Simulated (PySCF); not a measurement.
# ScNH3ClO (SMILES [NH2][Sc]([OH])[Cl]): levels of theory compared

Aim: a comparison of 4 runs (HF/3-21G, HF/def2-TZVP, B3LYP/6-31G*, M06-2X/def2-TZVP) of ScNH3ClO. 

Program for the calculation: PySCF 2.14.0.

**1. Starting point**

ScNH3ClO has 7 atoms, charge 0, and is taken as a singlet. SMILES: `[NH2][Sc]([OH])[Cl]`. Geometry: relaxed at PBE0-D4/def2-TZVP. This is one conformer, not always the lowest.

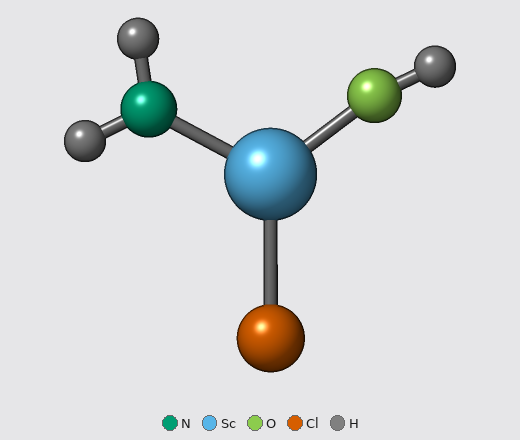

The structure, seen from a chosen angle (nitrogen teal, scandium blue, oxygen green, chlorine orange, hydrogen grey).

**2. Energy and gradient at HF/3-21G (run 1)**

The input, calc.py:

```python
# [NH2][Sc]([OH])[Cl]
import pyscf.grad
from pyscf import gto

mol = gto.M(
    atom=[
    ('N', (-0.715800, 1.249200, -0.062200)),
    ('Sc', (-0.029000, -0.581900, -0.228700)),
    ('O', (1.509800, -0.922800, 0.742800)),
    ('Cl', (-1.189900, -2.075800, -1.587100)),
    ('H', (-1.543800, 1.607300, -0.522700)),
    ('H', (-0.317500, 1.998200, 0.489000)),
    ('H', (2.286200, -1.274100, 1.169000)),
],
    max_memory=1860,
    verbose=3,
    basis='3-21g',
    spin=0,
)

myscf = mol.RHF()
myscf.conv_tol = 1e-10
myscf.kernel()
if not myscf.converged:
    myscf = myscf.newton().run(myscf.mo_coeff, myscf.mo_occ)

e_final = myscf.e_tot
print(f'total energy: {e_final:.8f} hartree')
grad = myscf.Gradients().kernel()
myscf.analyze()
```

Started as:

```
$ OMP_NUM_THREADS=1 python calc.py
```

The log of the run:

```text
converged SCF energy = -1343.89827888247
total energy: -1343.89827888 hartree
[... 18 lines left out ...]
MO #8   energy= -15.4287977006448  occ= 2
[... 7 lines left out ...]
MO #16  energy= -1.6620496348726   occ= 2
[... 7 lines left out ...]
MO #24  energy= -0.478081448194599 occ= 2
[... 7 lines left out ...]
MO #32  energy= 0.0808574613700141 occ= 0
[... 7 lines left out ...]
MO #40  energy= 0.328850778169397  occ= 0
[... 7 lines left out ...]
MO #48  energy= 1.00847566041366   occ= 0
[... 7 lines left out ...]
MO #56  energy= 1.52550855978617   occ= 0
[... 7 lines left out ...]
MO #64  energy= 3.16962092243066   occ= 0
[... 8 lines left out ...]
Dipole moment(X, Y, Z, Debye):  2.51551,  2.42434,  2.65327
```

Wall time 2.8 s (1 thread of Intel Xeon at 2.70GHz, shared host); peak memory 0.14 GiB.

**3. Energy and forces at HF/def2-TZVP (run 2)**

The input, run.py:

```python
from pyscf import gto

system = gto.M(
    atom='''
N     -0.715800     1.249200    -0.062200
Sc    -0.029000    -0.581900    -0.228700
O      1.509800    -0.922800     0.742800
Cl    -1.189900    -2.075800    -1.587100
H     -1.543800     1.607300    -0.522700
H     -0.317500     1.998200     0.489000
H      2.286200    -1.274100     1.169000
''',
    charge=0,
    basis='def2-tzvp',
    max_memory=1860,
    verbose=4,
)

hf = system.RHF()
hf.conv_tol = 1e-10
hf.kernel()
if not hf.converged:
    hf = hf.newton().run(hf.mo_coeff, hf.mo_occ)

etot = hf.e_tot
print('E = %.10f Eh' % etot)
grad = hf.nuc_grad_method().kernel()
hf.analyze()
```

Started as:

```
$ OMP_NUM_THREADS=1 python run.py
```

The log of the run:

```text
PySCF version 2.14.0

[... 90 lines left out ...]
MO #2   energy= -104.783136010248  occ= 2
[... 19 lines left out ...]
MO #22  energy= -0.523761271014313 occ= 2
[... 19 lines left out ...]
MO #42  energy= 0.205613321616338  occ= 0
[... 19 lines left out ...]
MO #62  energy= 0.721120584275589  occ= 0
[... 19 lines left out ...]
MO #82  energy= 1.50074986800713   occ= 0
[... 19 lines left out ...]
MO #102 energy= 2.22852524980388   occ= 0
[... 19 lines left out ...]
MO #122 energy= 2.91233251538517   occ= 0
[... 19 lines left out ...]
MO #142 energy= 5.46859248527027   occ= 0
[... 19 lines left out ...]
MO #162 energy= 45.1204141339314   occ= 0
[... 172 lines left out ...]
Dipole moment(X, Y, Z, Debye):  1.64937,  1.46055,  1.69349
```

It took 48 s on 1 thread of Intel Xeon at 2.70GHz, shared host; peak memory 0.78 GiB.

Run 3 isn't shown in full; the table further down has it.

**4. Energy and gradient at M06-2X/def2-TZVP (run 4)**

The input, input.py:

```python
import pyscf.grad
from pyscf import gto, dft

system = gto.M(
    atom=[
    ('N', (-0.715800, 1.249200, -0.062200)),
    ('Sc', (-0.029000, -0.581900, -0.228700)),
    ('O', (1.509800, -0.922800, 0.742800)),
    ('Cl', (-1.189900, -2.075800, -1.587100)),
    ('H', (-1.543800, 1.607300, -0.522700)),
    ('H', (-0.317500, 1.998200, 0.489000)),
    ('H', (2.286200, -1.274100, 1.169000)),
],
    basis='def2-tzvp',
    verbose=4,
    max_memory=1860,
)

calc0 = dft.RKS(system)
calc0.xc = 'm06-2x'
calc0.grids.level = 5
calc0.conv_tol = 1e-10
calc0.kernel()
if not calc0.converged:
    calc0 = calc0.newton().run(calc0.mo_coeff, calc0.mo_occ)

energy = calc0.e_tot
print('E(%s) = %.9f' % ('M06-2X', energy))
grad = calc0.Gradients().kernel()
dip = calc0.dip_moment()
pop, q = calc0.mulliken_pop()
```

Started as:

```
$ OMP_NUM_THREADS=1 python input.py
```

The log of the run:

```text
PySCF version 2.14.0

[... 80 lines left out ...]
converged SCF energy = -1352.86115161826
[... 15 lines left out ...]
Dipole moment(X, Y, Z, Debye):  1.60699,  1.60796,  1.71611
[... 170 lines left out ...]
charge of    6H =      0.33397
```

It took 2.5 min on 1 thread of Intel Xeon at 2.70GHz, shared host; peak memory 2 GiB.

**5. All runs side by side**

```
run                               level  integration grid   energy (Eh)  dipole moment (D)  HOMO energy (eV)  LUMO energy (eV)  wall time
  1                            HF/3-21G                 –  -1343.898279               4.39            -10.36              0.89      2.8 s
  2                        HF/def2-TZVP                 –  -1350.598311               2.78            -10.63              0.82       48 s
  3  B3LYP/6-31G* (spherical functions)                 5  -1352.822686               3.52             -6.83             -1.97       41 s
  4                    M06-2X/def2-TZVP                 5  -1352.861152               2.85             -8.82             -1.18    2.5 min
```

**6. Outcome**

```
                       quantity           value
            run 4: total energy  -1352.86115 Eh
           run 4: dipole moment          2.85 D
             run 4: HOMO energy        -8.82 eV
             run 4: LUMO energy        -1.18 eV
           run 4: HOMO–LUMO gap         7.63 eV
run 4: largest force on an atom      0.261 eV/Å
```

In words: The dipole moment (its size) runs from 2.78 D (HF/def2-TZVP) to 4.39 D (HF/3-21G). The HOMO–LUMO gap runs from 4.86 eV (B3LYP/6-31G*) to 11.45 eV (HF/def2-TZVP). The two ends differ in method and basis. Totals of different functionals can't be ranked against each other. All runs together took 4 min, the longest 2.5 min.
